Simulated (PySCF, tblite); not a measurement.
**H₄O₂F−, an ion with solvent molecules as drawn: NMR shifts, interaction energy, infrared bands, spin-spin couplings and electronic excitations**

Aim: the NMR shifts, interaction energy, infrared bands, spin-spin couplings and electronic excitations of `[OH-]` with `O` with `F`.

Computed with tblite 0.8.0 and PySCF 2.14.0; each step states its level. No surroundings beyond the atoms listed, unless a continuum is named. Atoms count from 0, parts from 1.

### 1 The system as given

7 atoms, charge -1, multiplicity 1; geometry: parts in contact. Parts: 1 = atoms 0–1, `[OH-]`, charge -1; 2 = atoms 2–4, `O`, charge 0; 3 = atoms 5–6, `F`, charge 0. In the given geometry H6 has moved to O0 of another part (1.08 Å), so values for the parts refer to these atom groups.

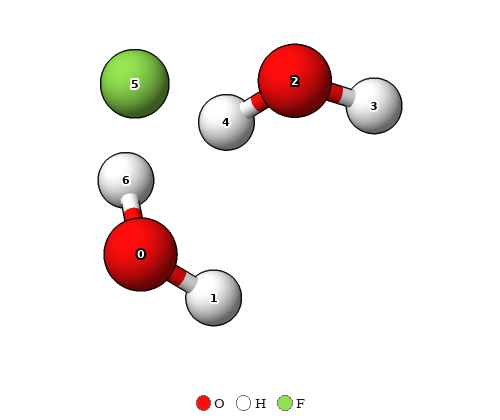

The starting geometry (oxygen red, hydrogen white, fluorine green), atoms numbered.

### 2 Docking the parts with GFN2-xTB

Job settings and geometry (Å):

```
{"job": {"kind": "dock", "xc": "GFN2-xTB", "basis": "xTB"}, "charge": -1, "multiplicity": 1, "parts": [{"atoms": "0-1", "charge": -1, "multiplicity": 1}, {"atoms": "2-4", "charge": 0, "multiplicity": 1}, {"atoms": "5-6", "charge": 0, "multiplicity": 1}]}
O     -0.076570     0.549108    -0.676233
H     -0.470847     0.160372     0.108108
O      0.130292    -1.956060    -1.876269
H     -0.392554    -2.442414    -1.229286
H      0.002870    -0.998641    -1.692785
F     -2.065851     0.621351    -2.036990
H     -0.929034     0.701638    -1.314619
```

Method: GFN2-xTB search for minima from random contacts, gas phase.

Started as:

```
$ OMP_NUM_THREADS=1 python cluster_run.py task.json out
```

One launch serves the whole session: the jobs run in the order shown.

Log:

```text
step      E/eV     max force
  0    -410.96985    0.405
  1    -410.97519    0.249
  2    -410.98416    0.305
  3    -410.98992    0.232
  4    -410.99321    0.232
  5    -410.99933    0.377
  6    -411.00911    0.581
  7    -411.02224    0.784
  8    -411.03660    0.573
  9    -411.04742    0.292
 10    -411.05444    0.450
 11    -411.06703    0.572
 12    -411.07855    0.520
 13    -411.08928    0.374
 14    -411.09491    0.290
 15    -411.10007    0.224
 16    -411.10711    0.300
 17    -411.11656    0.393
 18    -411.12285    0.304
 19    -411.12843    0.246
 20    -411.13146    0.209
 21    -411.13474    0.281
 22    -411.14088    0.531
 23    -411.14779    0.418
 24    -411.15344    0.493
 25    -411.15830    0.255
 26    -411.16057    0.260
 27    -411.16592    0.265
 28    -411.17065    0.270
 29    -411.17475    0.177
 30    -411.16697    0.917
 31    -411.17708    0.119
 32    -411.17797    0.107
 33    -411.17972    0.277
 34    -411.18047    0.102
 35    -411.18107    0.064
 36    -411.18176    0.079
 37    -411.18238    0.081
 38    -411.18311    0.097
 39    -411.18392    0.081
 40    -411.18459    0.093
 41    -411.18531    0.106
 42    -411.18633    0.169
 43    -411.18744    0.156
 44    -411.18827    0.142
 45    -411.18890    0.045
 46    -411.18919    0.042
 47    -411.18939    0.051
 48    -411.18977    0.049
 49    -411.19025    0.047
 50    -411.19088    0.065
 51    -411.19136    0.054
 52    -411.19169    0.087
 53    -411.19185    0.050
 54    -411.19198    0.029
 55    -411.19204    0.027
 56    -411.19216    0.033
 57    -411.19231    0.040
 58    -411.19273    0.079
 59    -411.19361    0.121
 60    -411.19540    0.141
 61    -411.19788    0.219
 62    -411.20148    0.198
 63    -411.20469    0.135
 64    -411.20498    0.416
 65    -411.20699    0.255
 66    -411.20921    0.351
 67    -411.21416    0.352
 68    -411.21781    0.407
 69    -411.22136    0.239
 70    -411.22211    0.271
 71    -411.22533    0.456
 72    -411.22685    0.199
 73    -411.23005    0.237
 74    -411.22748    0.424
 75    -411.24093    0.228
 76    -411.24877    0.202
 77    -411.26612    0.599
 78    -411.27263    0.413
 79    -411.27858    0.250
 80    -411.28113    0.292
 81    -411.28408    0.090
 82    -411.28764    0.131
 83    -411.28879    0.090
 84    -411.28939    0.109
 85    -411.29004    0.119
 86    -411.29105    0.087
 87    -411.29173    0.074
 88    -411.29194    0.079
 89    -411.29216    0.024
 90    -411.29232    0.025
 91    -411.29243    0.040
 92    -411.29250    0.035
 93    -411.29258    0.046
 94    -411.29267    0.048
 95    -411.29278    0.056
 96    -411.29293    0.042
 97    -411.29299    0.115
 98    -411.29316    0.037
 99    -411.29323    0.039
100    -411.29333    0.072
101    -411.29341    0.043
102    -411.29353    0.040
103    -411.29367    0.063
104    -411.29372    0.031
105    -411.29378    0.046
106    -411.29382    0.041
107    -411.29392    0.039
108    -411.29394    0.008

distinct minima (kcal/mol above the one taken): 0.00 2.09
by PBE0-D3(BJ)/def2-SVP single points: 0.00 7.54
binding energy -87.654 kcal/mol
```

The steps of the relaxation:

| step | energy from step 0 (eV) | largest force (eV/Å) |
| --- | --- | --- |
| 0 | 0.0000 | 0.4050 |
| 4 | -0.0234 | 0.2316 |
| 8 | -0.0668 | 0.5734 |
| 12 | -0.1087 | 0.5201 |
| 16 | -0.1373 | 0.2996 |
| 20 | -0.1616 | 0.2093 |
| 24 | -0.1836 | 0.4928 |
| 28 | -0.2008 | 0.2694 |
| 32 | -0.2081 | 0.1065 |
| 36 | -0.2119 | 0.0788 |
| 40 | -0.2147 | 0.0921 |
| 44 | -0.2184 | 0.1416 |
| 48 | -0.2199 | 0.0496 |
| 52 | -0.2218 | 0.0875 |
| 56 | -0.2223 | 0.0328 |
| 60 | -0.2255 | 0.1407 |
| 64 | -0.2351 | 0.4161 |
| 68 | -0.2480 | 0.4066 |
| 72 | -0.2570 | 0.1996 |
| 76 | -0.2789 | 0.2022 |
| 80 | -0.3113 | 0.2918 |
| 84 | -0.3195 | 0.1092 |
| 88 | -0.3221 | 0.0786 |
| 92 | -0.3227 | 0.0357 |
| 96 | -0.3231 | 0.0418 |
| 100 | -0.3235 | 0.0722 |
| 104 | -0.3239 | 0.0303 |
| 108 | -0.3241 | 0.0081 |

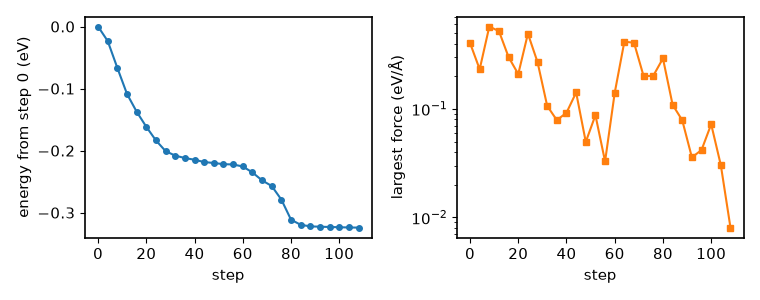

Energy and force, step by step.

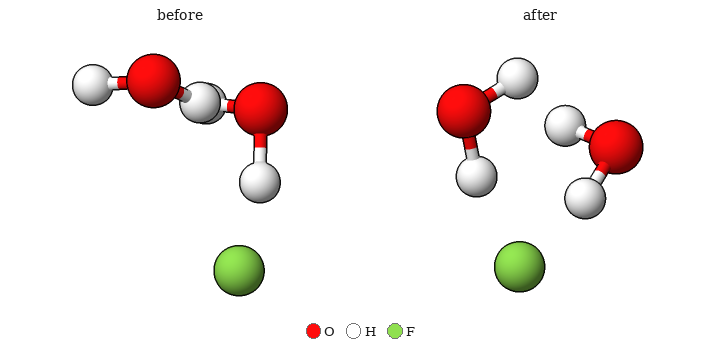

The geometry before (left) and after (right).

Close pairs (by a distance rule), those that changed most:

| bond | before (Å) | after (Å) | change (Å) |
| --- | --- | --- | --- |
| O0–H6 | 1.076 | 1.012 | -0.064 |
| O2–H3 | 0.964 | 1.001 | +0.037 |
| O2–H4 | 0.983 | 0.960 | -0.023 |
| O0–H1 | 0.960 | 0.958 | -0.002 |

The start already departs from the parts as drawn, at F5–H6, O0–H6.

Contacts between the parts in the structure taken on (a selection, picked against the atoms' radii; other short pairs can be missing):

| atoms | distance (Å) | kind (by distance and angle) | angle (°) |
| --- | --- | --- | --- |
| O0···H6 | 1.01 | bonding distance | – |
| H3···F5 | 1.60 | hydrogen bond | 164 |

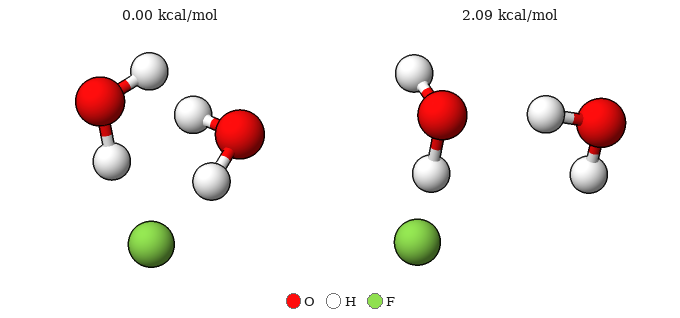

The minima found from 6 starts, with xTB energies counted from the lowest.

### 3 Relaxing the molecule at PBE0-D3(BJ)/def2-SVPD

Job settings and geometry (Å):

```
{"job": {"xc": "PBE0", "basis": "def2-SVPD", "d3": "d3bj", "grid": 2, "kind": "geom", "shake": 0.01}, "charge": -1, "multiplicity": 1, "parts": [{"atoms": "0-1", "charge": -1, "multiplicity": 1}, {"atoms": "2-4", "charge": 0, "multiplicity": 1}, {"atoms": "5-6", "charge": 0, "multiplicity": 1}]}
O     -0.132904     0.940765    -0.692424
H     -0.334435     0.550952     0.149035
O     -0.144866    -2.117137    -1.659174
H     -0.895696    -1.541617    -1.825016
H      0.535058    -1.455086    -1.463367
F     -1.949313    -0.316250    -1.964449
H     -0.848920     0.539724    -1.285528
```

Log:

```text
step   0  E = -252.35449783  max force = 0.034888
step   1  E = -252.35648706  max force = 0.004617
step   2  E = -252.35673111  max force = 0.003450
step   3  E = -252.35684334  max force = 0.002740
step   4  E = -252.35684495  max force = 0.002591
step   5  E = -252.35689337  max force = 0.000338
step   6  E = -252.35689790  max force = 0.000159
optimisation converged
```

Run time: 18 s. Hardware: 1 thread of Arm Neoverse V2, shared host; peak memory 0.45 GiB.

Step by step:

| step | energy from step 0 (eV) | largest force component (eV/Å) |
| --- | --- | --- |
| 0 | 0.0000 | 1.7940 |
| 1 | -0.0541 | 0.2374 |
| 2 | -0.0608 | 0.1774 |
| 3 | -0.0638 | 0.1409 |
| 4 | -0.0639 | 0.1332 |
| 5 | -0.0652 | 0.0174 |
| 6 | -0.0653 | 0.0082 |

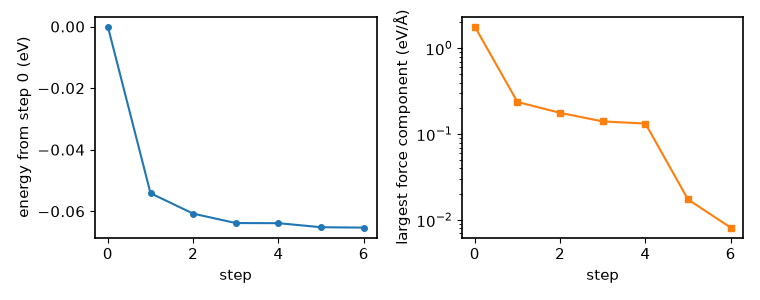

Energy and largest force along the relaxation.

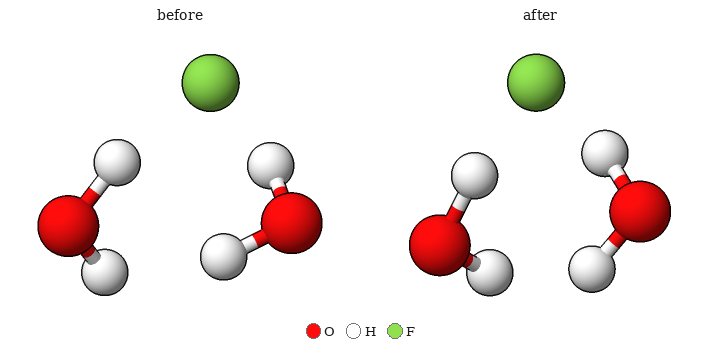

Before and after, at one scale.

Close pairs (by a distance rule), those that changed most:

| bond | before (Å) | after (Å) | change (Å) |
| --- | --- | --- | --- |
| O2–H3 | 0.960 | 1.011 | +0.050 |
| O0–H6 | 1.013 | 1.026 | +0.013 |
| O0–H1 | 0.949 | 0.959 | +0.010 |
| O2–H4 | 0.969 | 0.961 | -0.008 |

The next job starts from the end point, and lists it.

| at the end point | value |
| --- | --- |
| point group (found at 0.08 Å tolerance) | C1 |
| rotational constants (GHz, main isotopes) | 11.101, 5.224, 3.596 |

Contacts at the end point (a selection, picked against the atoms' radii; other short pairs can be missing):

| atoms | distance (Å) | kind (by distance and angle) | angle (°) |
| --- | --- | --- | --- |
| O0···H6 | 1.03 | bonding distance | – |
| H3···F5 | 1.54 | hydrogen bond | 168 |

Against the parts relaxed at this level the binding energy is -75.02 kcal/mol, without counterpoise. A hydrogen has moved between the parts, so this holds the energy of that transfer.

### 4 Nuclear shieldings: PBE0/aug-pcSseg-2

Job settings and geometry (Å):

```
{"job": {"kind": "nmr", "xc": "PBE0", "basis": "aug-pcSseg-2"}, "charge": -1, "multiplicity": 1, "parts": [{"atoms": "0-1", "charge": -1, "multiplicity": 1}, {"atoms": "2-4", "charge": 0, "multiplicity": 1}, {"atoms": "5-6", "charge": 0, "multiplicity": 1}]}
O     -0.340094     0.812609    -0.264629
H     -0.785925     0.330859     0.434396
O     -0.061054    -2.069789    -1.949115
H     -0.725857    -1.335820    -2.150304
H      0.510777    -1.620421    -1.320880
F     -1.589295    -0.064613    -2.234806
H     -0.854405     0.516804    -1.101178
```

With the program's defaults for keys left out, this is: GIAO PBE0/aug-pcSseg-2 NMR shielding, non-relativistic, gas phase.

Log:

```text
coarse grid: 5744 points
cycle   1  E = -252.4093326636  dE = -1.385e-01  |g| = 1.165e+00  |ddm| = 1.481e+00
cycle   2  E = -251.9342671830  dE =  4.751e-01  |g| = 2.013e+00  |ddm| = 2.866e+00
cycle   3  E = -252.6482009759  dE = -7.139e-01  |g| = 1.504e-01  |ddm| = 2.359e+00
cycle   4  E = -252.6501702680  dE = -1.969e-03  |g| = 1.094e-01  |ddm| = 1.747e-01
cycle   5  E = -252.6520122957  dE = -1.842e-03  |g| = 1.117e-02  |ddm| = 8.409e-02
cycle   6  E = -252.6520334762  dE = -2.118e-05  |g| = 2.678e-03  |ddm| = 1.697e-02
cycle   7  E = -252.6520341997  dE = -7.234e-07  |g| = 1.677e-03  |ddm| = 3.424e-03
final grid: 55512 points
cycle   8  E = -252.6387985875  dE = -8.778e-05  |g| = 5.637e-03  |ddm| = 1.029e-01
cycle   9  E = -252.6387915926  dE =  6.995e-06  |g| = 8.446e-03  |ddm| = 1.142e-02
cycle  10  E = -252.6388034316  dE = -1.184e-05  |g| = 6.774e-04  |ddm| = 6.037e-03
cycle  11  E = -252.6388034715  dE = -3.987e-08  |g| = 4.449e-04  |ddm| = 6.702e-04
cycle  12  E = -252.6388034998  dE = -2.831e-08  |g| = 6.919e-05  |ddm| = 2.983e-04
cycle  13  E = -252.6388035005  dE = -7.377e-10  |g| = 1.445e-05  |ddm| = 7.108e-05
converged SCF energy = -252.6388035005

GIAO shielding tensors (ppm)
atom      isotropic    diamagn.    paramagn.     s11        s22        s33       span
  0 O      309.946     390.168     -80.222    270.824    302.504    356.511     85.686
  1 H       32.840      34.926      -2.086     26.254     28.374     43.892     17.638
  2 O      313.310     386.019     -72.710    276.047    310.831    353.051     77.004
  3 H       21.092      24.043      -2.951      5.754      9.676     47.844     42.089
  4 H       31.877      32.888      -1.010     23.645     28.718     43.268     19.623
  5 F      352.849     473.937    -121.088    294.285    372.744    391.518     97.232
  6 H       19.381      21.649      -2.268      3.947      5.941     48.256     44.309

== part 1 alone, relaxed ==
coarse grid: 1712 points
cycle   1  E = -75.5180809260  dE =  4.103e-02  |g| = 1.028e+00  |ddm| = 7.456e-01
cycle   2  E = -71.3255969003  dE =  4.192e+00  |g| = 2.940e+00  |ddm| = 7.077e+01
cycle   3  E = -75.6975164430  dE = -4.372e+00  |g| = 4.329e-01  |ddm| = 7.077e+01
cycle   4  E = -75.7498887890  dE = -5.237e-02  |g| = 7.464e-02  |ddm| = 3.510e-01
cycle   5  E = -75.7508404634  dE = -9.517e-04  |g| = 3.177e-02  |ddm| = 8.236e-02
cycle   6  E = -75.7509996004  dE = -1.591e-04  |g| = 1.460e-02  |ddm| = 1.741e-02
cycle   7  E = -75.7510367411  dE = -3.714e-05  |g| = 5.612e-03  |ddm| = 5.835e-03
cycle   8  E = -75.7510430745  dE = -6.333e-06  |g| = 2.695e-04  |ddm| = 3.712e-03
final grid: 16584 points
cycle   9  E = -75.7474457617  dE = -1.261e-05  |g| = 3.996e-03  |ddm| = 1.094e-02
cycle  10  E = -75.7474331608  dE =  1.260e-05  |g| = 8.937e-03  |ddm| = 6.987e-03
cycle  11  E = -75.7474485967  dE = -1.544e-05  |g| = 3.068e-04  |ddm| = 5.207e-03
cycle  12  E = -75.7474486156  dE = -1.889e-08  |g| = 1.403e-05  |ddm| = 1.880e-04
cycle  13  E = -75.7474486157  dE = -7.586e-11  |g| = 5.867e-06  |ddm| = 1.814e-05
converged SCF energy = -75.7474486157

GIAO shielding tensors (ppm)
atom      isotropic    diamagn.    paramagn.     s11        s22        s33       span
  0 O      373.388     393.014     -19.626    354.608    354.608    410.949     56.342
  1 H       36.386      35.401       0.985     30.045     30.045     49.069     19.024

== part 2 alone, relaxed ==
coarse grid: 2328 points
cycle   1  E = -76.3088649766  dE = -7.785e-03  |g| = 6.592e-01  |ddm| = 9.429e-01
cycle   2  E = -76.1920592043  dE =  1.168e-01  |g| = 1.033e+00  |ddm| = 8.737e-01
cycle   3  E = -76.3867783890  dE = -1.947e-01  |g| = 3.415e-02  |ddm| = 5.772e-01
cycle   4  E = -76.3869907215  dE = -2.123e-04  |g| = 6.208e-03  |ddm| = 1.606e-02
cycle   5  E = -76.3869957299  dE = -5.008e-06  |g| = 8.445e-04  |ddm| = 4.389e-03
final grid: 21952 points
cycle   6  E = -76.3826801835  dE = -2.512e-05  |g| = 3.090e-03  |ddm| = 1.828e-02
cycle   7  E = -76.3826786763  dE =  1.507e-06  |g| = 4.191e-03  |ddm| = 3.452e-03
cycle   8  E = -76.3826815867  dE = -2.910e-06  |g| = 2.460e-04  |ddm| = 1.922e-03
cycle   9  E = -76.3826815965  dE = -9.791e-09  |g| = 2.145e-05  |ddm| = 1.215e-04
cycle  10  E = -76.3826815966  dE = -7.340e-11  |g| = 3.156e-06  |ddm| = 1.715e-05
converged SCF energy = -76.3826815966

GIAO shielding tensors (ppm)
atom      isotropic    diamagn.    paramagn.     s11        s22        s33       span
  0 O      327.561     383.506     -55.945    300.904    317.501    364.279     63.374
  1 H       30.842      30.743       0.099     23.545     24.969     44.011     20.466
  2 H       30.842      30.743       0.099     23.545     24.969     44.011     20.466

== part 3 alone, relaxed ==
coarse grid: 1712 points
cycle   1  E = -100.3588770677  dE = -3.802e-02  |g| = 4.981e-01  |ddm| = 7.161e-01
cycle   2  E = -100.3195562097  dE =  3.932e-02  |g| = 7.420e-01  |ddm| = 4.559e-01
cycle   3  E = -100.3986004791  dE = -7.904e-02  |g| = 2.371e-02  |ddm| = 2.577e-01
cycle   4  E = -100.3986774377  dE = -7.696e-05  |g| = 4.336e-03  |ddm| = 1.028e-02
cycle   5  E = -100.3986792730  dE = -1.835e-06  |g| = 3.777e-04  |ddm| = 1.356e-03
final grid: 16976 points
cycle   6  E = -100.3950234364  dE = -2.834e-05  |g| = 3.595e-03  |ddm| = 1.615e-02
cycle   7  E = -100.3950220888  dE =  1.348e-06  |g| = 4.695e-03  |ddm| = 2.368e-03
cycle   8  E = -100.3950250668  dE = -2.978e-06  |g| = 1.982e-04  |ddm| = 1.502e-03
cycle   9  E = -100.3950250716  dE = -4.794e-09  |g| = 1.610e-05  |ddm| = 5.636e-05
cycle  10  E = -100.3950250716  dE = -3.475e-11  |g| = 3.131e-06  |ddm| = 1.013e-05
converged SCF energy = -100.3950250716

GIAO shielding tensors (ppm)
atom      isotropic    diamagn.    paramagn.     s11        s22        s33       span
  0 F      411.231     466.538     -55.308    376.079    376.079    481.534    105.455
  1 H       29.213      29.197       0.016     21.781     21.781     44.077     22.295
```

Run time: 20 s. Hardware: 1 thread of Arm Neoverse V2, shared host; peak memory 0.75 GiB.

No reference compound was run at this level, so shieldings alone are listed. Each atom is listed at this fixed geometry, with no averaging over motion; a spectrum would average atoms that exchange fast.

| atoms | σ (ppm) |
| --- | --- |
| H6 | 19.38 |
| H3 | 21.09 |
| H4 | 31.88 |
| H1 | 32.84 |
| O0 | 309.9 |
| O2 | 313.3 |
| F5 | 352.8 |

Charges from the same density, by scheme (e):

| atoms | IAO | Hirshfeld | ESP fit |
| --- | --- | --- | --- |
| O0 | -0.83 | -0.41 | -0.86 |
| O2 | -0.84 | -0.42 | -0.94 |
| F5 | -0.73 | -0.46 | -0.79 |

Hirshfeld charges:

| atom | value (e) |
| --- | --- |
| O0 | -0.41 |
| H1 | 0.10 |
| O2 | -0.42 |
| H3 | 0.05 |
| H4 | 0.10 |
| F5 | -0.46 |
| H6 | 0.05 |

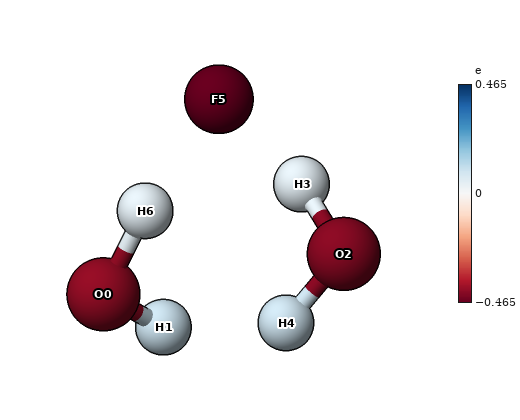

Hirshfeld charges, as colours on the atoms.

Mulliken charges and Mayer bond orders break down with diffuse functions, so they are left out here.

With diffuse functions Mulliken charges and Mayer bond orders lose their meaning; the other schemes are steadier.

(Continued in part 2 of 4.)
